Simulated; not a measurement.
**Geometry relaxation of LiF (charge +1)**

LiF, charge +1, multiplicity 2, computed with B3LYP/6-31G*, UKS.

The geometry was optimised with B3LYP/6-31G*. Figures and captions count atoms from 1; the log counts them from 0 in places.

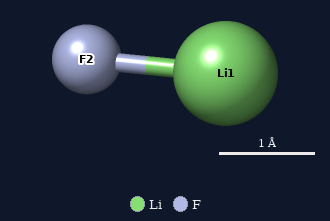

*The input geometry (ball-and-stick view, seen at an oblique angle; atoms are numbered from 1 in the order of the input). Sticks mark near contacts.*

Bond lengths as drawn: F–Li 1.55 Å.

**Results in brief**

- outcome: converged
- total energy: −107.020641 hartree
- basis functions: 30
- largest force: 0.004 eV/Å
- ⟨S²⟩: 0.751
- SCF solution under orbital rotations: stable
- hardware: 1 thread of Arm Neoverse V1, 24 GiB of memory available, shared host
- wall time: 6.9 s
- peak memory: 0.092 GiB

**Input**
```yaml
crystal:
  periodic: [false, false, false]
  atoms:
    - {symbol: Li, position_ang: [-0.661143, 0.217290, -0.343243]}
    - {symbol: F, position_ang: [0.661143, -0.217290, 0.343243]}
basis:
  gaussian: {orbitals: "6-31G*"}
total_charge: 1
magnetization: {spin_polarized: true, initial_magnetization: 1}
hamiltonian: {xc: {name: B3LYP}}
relax: {}
```

Command:
```bash
dft run molecule.yaml --threads 1 --pin off --max-ram 3480MiB --events-out events.jsonl --progress --plain --runs-dir runs
```

**Log**
```
The last accepted step is kept in runs//last_step.txt (removed where the run ends without a failure and the disk answers)
Functional definition: B3LYP
  name "B3LYP"
  parameter a0 = 0.2
  parameter ax = 0.72
  parameter ac = 0.81
  exchange = (1 - a0 - ax)*slater_x + ax*b88_x + a0*exact_x
  correlation = (1 - ac)*vwn_rpa_c + ac*lyp_c
247 factors; their error is unknown
mean field evaluation 1: about -2905.6588 eV, gradient 4.4e1 eV
mean field evaluation 2: about -2905.0590 eV, gradient 4.8e1 eV
mean field evaluation 4: about -2911.6015 eV, gradient 6.0e-2 eV
mean field evaluation 8: about -2911.5963 eV, gradient 9.7e-4 eV
mean field evaluation 16: about -2911.5915 eV, gradient 8.7e-1 eV
mean field -2911.59631932 eV, -106.9991911842 hartree, gradient 1.2e-5 eV, S^2 0.751178; 1 other end points of the search recorded, 0 dependent functions left out
the calculation of the forces begins
reference -2911.59659584 eV, -106.9992013462 hartree; 6, 5 occupied and 24, 25 virtual orbitals, 247 factors
relax step   1: F+E_penalty+E_count = -2911.59631932 eV  Δ(F+E_penalty+E_count) = +0.000e0 eV  max|allowed force component| = 3.372e0 eV/Å  Δτ_max = 0.0000 Å  (44 SCF iters, accepted)
these checks for a lower state are left out or cut short: starts, cluster_reference, orbital_swaps, neighbouring_geometries, increment
247 factors; their error is unknown
mean field -2911.89707116 eV, -107.0102436105 hartree, gradient 1.1e-5 eV, S^2 0.751208; 0 other end points of the search recorded, 0 dependent functions left out
the calculation of the forces begins
reference -2911.89734163 eV, -107.0102535499 hartree; 6, 5 occupied and 24, 25 virtual orbitals, 247 factors
relax step   2: F+E_penalty+E_count = -2911.89707116 eV  Δ(F+E_penalty+E_count) = -3.008e-1 eV  max|allowed force component| = 1.873e0 eV/Å  Δτ_max = 0.0501 Å  (32 SCF iters, accepted)
these checks for a lower state are left out or cut short: starts, cluster_reference, orbital_swaps, neighbouring_geometries, increment
247 factors; their error is unknown
mean field evaluation 32: about -2912.1081 eV, gradient 1.6e-5 eV
mean field -2912.10813257 eV, -107.0179999743 hartree, gradient 1.4e-5 eV, S^2 0.751253; 0 other end points of the search recorded, 0 dependent functions left out
the calculation of the forces begins
reference -2912.10840211 eV, -107.0180098794 hartree; 6, 5 occupied and 24, 25 virtual orbitals, 247 factors
relax step   3: F+E_penalty+E_count = -2912.10813257 eV  Δ(F+E_penalty+E_count) = -2.111e-1 eV  max|allowed force component| = 6.826e-1 eV/Å  Δτ_max = 0.0749 Å  (32 SCF iters, accepted)
these checks for a lower state are left out or cut short: starts, cluster_reference, orbital_swaps, neighbouring_geometries, increment
247 factors; their error is unknown
mean field -2912.17641750 eV, -107.0205093992 hartree, gradient 1.6e-5 eV, S^2 0.751323; 0 other end points of the search recorded, 0 dependent functions left out
the calculation of the forces begins
reference -2912.17669306 eV, -107.0205195257 hartree; 6, 5 occupied and 24, 25 virtual orbitals, 247 factors
relax step   4: F+E_penalty+E_count = -2912.17641750 eV  Δ(F+E_penalty+E_count) = -6.828e-2 eV  max|allowed force component| = 8.896e-2 eV/Å  Δτ_max = 0.1399 Å  (33 SCF iters, accepted)
these checks for a lower state are left out or cut short: starts, cluster_reference, orbital_swaps, neighbouring_geometries, increment
247 factors; their error is unknown
mean field -2912.17874132 eV, -107.0205947979 hartree, gradient 8.6e-6 eV, S^2 0.751303; 0 other end points of the search recorded, 0 dependent functions left out
the calculation of the forces begins
reference -2912.17901467 eV, -107.0206048431 hartree; 6, 5 occupied and 24, 25 virtual orbitals, 247 factors
relax step   5: F+E_penalty+E_count = -2912.17874132 eV  Δ(F+E_penalty+E_count) = -2.324e-3 eV  max|allowed force component| = 5.590e-2 eV/Å  Δτ_max = 0.0456 Å  (33 SCF iters, accepted)
these checks for a lower state are left out or cut short: starts, cluster_reference, orbital_swaps, neighbouring_geometries, increment
247 factors; their error is unknown
mean field evaluation 64: about -2912.1797 eV, gradient 7.6e-6 eV
mean field -2912.17972320 eV, -107.0206308814 hartree, gradient 7.6e-6 eV, S^2 0.751309; 0 other end points of the search recorded, 0 dependent functions left out
the calculation of the forces begins
reference -2912.17999726 eV, -107.0206409526 hartree; 6, 5 occupied and 24, 25 virtual orbitals, 247 factors
relax step   6: F+E_penalty+E_count = -2912.17972320 eV  Δ(F+E_penalty+E_count) = -9.819e-4 eV  max|allowed force component| = 3.353e-3 eV/Å  Δτ_max = 0.0144 Å  (34 SCF iters, accepted)
```

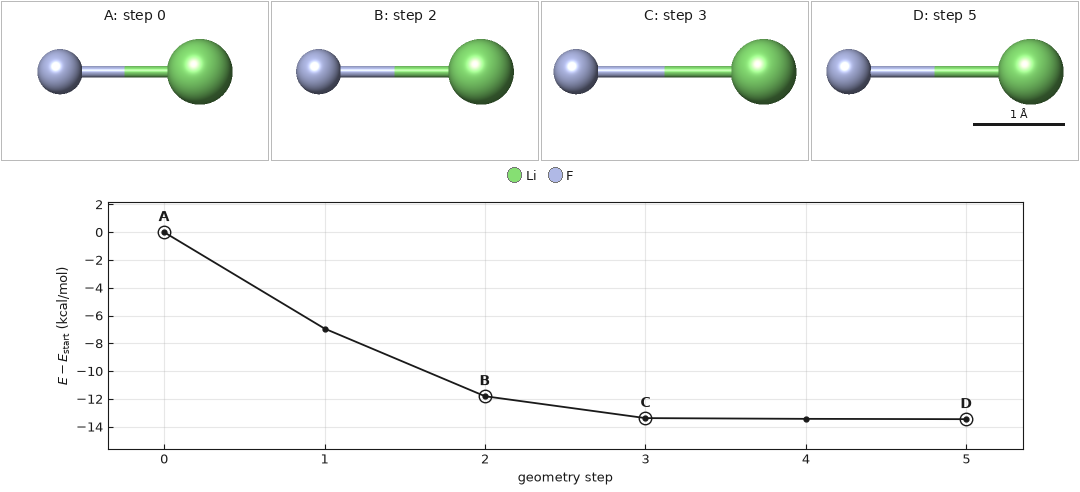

*Frames of the relaxation (ball-and-stick view, seen on its broad side) above the curves, on which the letters mark them (the first geometry is step 0 here and step 1 in the log).*

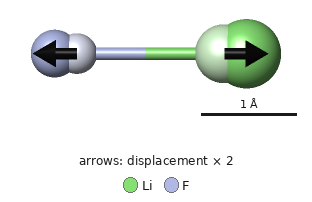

*Start (faint) and end (solid) with the displacements as black arrows, magnified 2 times (ball-and-stick view, seen on its broad side). The two geometries are laid on each other by the best rigid fit.*

After 5 geometry steps the energy has fallen by 13.5 kcal/mol. Largest force component: 3.4 eV/Å at the start, 0.0034 eV/Å at the end. The largest moves after the best rigid fit, 0.23 Å, are those of Li1 and F2. By element the largest moves are Li 0.23 Å, F 0.23 Å. Distances before and after: Li1–F2 1.552 → 2.019 Å. (Atoms are counted from 1 in the order of the input.)

```
247 factors; their error is unknown
mean field -2912.17972320 eV, -107.0206308814 hartree, gradient 7.6e-6 eV, S^2 0.751309; 2 other end points of the search recorded, 0 dependent functions left out
the calculation of the forces begins
reference -2912.17999726 eV, -107.0206409526 hartree; 6, 5 occupied and 24, 25 virtual orbitals, 247 factors
Total energy: -2912.17999726 eV, -107.0206409526 hartree
Atom 0 at    -0.860233     0.282723    -0.446604 Å, force    -0.003353     0.001102    -0.001741 eV/Å
Atom 1 at     0.860233    -0.282723     0.446604 Å, force     0.003353    -0.001102     0.001741 eV/Å
Dipole moment:    -1.178761     0.387409    -0.611973 e Å
```

**Trajectory as extended XYZ (Å, eV, eV/Å), 6 frames, from step=1 to step=6**
```
2
Properties=species:S:1:pos:R:3:forces:R:3 step=1 energy=-2911.59632
Li   -0.6611    0.2173   -0.3432   -3.3724   1.1084  -1.7508
F     0.6611   -0.2173    0.3432    3.3724  -1.1084   1.7508
2
Properties=species:S:1:pos:R:3:forces:R:3 step=2 energy=-2911.89707
Li   -0.7038    0.2313   -0.3654   -1.8731   0.6156  -0.9724
F     0.7038   -0.2313    0.3654    1.8731  -0.6156   0.9724
2
Properties=species:S:1:pos:R:3:forces:R:3 step=3 energy=-2912.10813
Li   -0.7676    0.2523   -0.3985   -0.6826   0.2244  -0.3544
F     0.7676   -0.2523    0.3985    0.6826  -0.2244   0.3544
2
Properties=species:S:1:pos:R:3:forces:R:3 step=4 energy=-2912.17642
Li   -0.8868    0.2915   -0.4604    0.0890  -0.0292   0.0462
F     0.8868   -0.2915    0.4604   -0.0890   0.0292  -0.0462
2
Properties=species:S:1:pos:R:3:forces:R:3 step=5 energy=-2912.17874
Li   -0.8480    0.2787   -0.4402   -0.0559   0.0184  -0.0290
F     0.8480   -0.2787    0.4402    0.0559  -0.0184   0.0290
2
Properties=species:S:1:pos:R:3:forces:R:3 step=6 energy=-2912.17972
Li   -0.8602    0.2827   -0.4466   -0.0034   0.0011  -0.0017
F     0.8602   -0.2827    0.4466    0.0034  -0.0011   0.0017
```

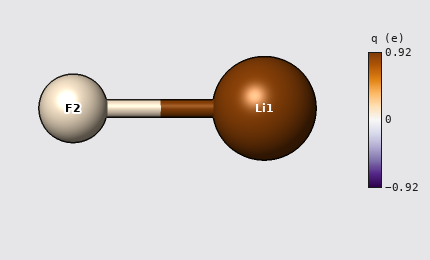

*Mulliken charges, as the colour of each atom (ball-and-stick view, seen on its broad side; atoms are numbered from 1 in the order of the input).*

By element: Li +0.88 and F +0.12 e.
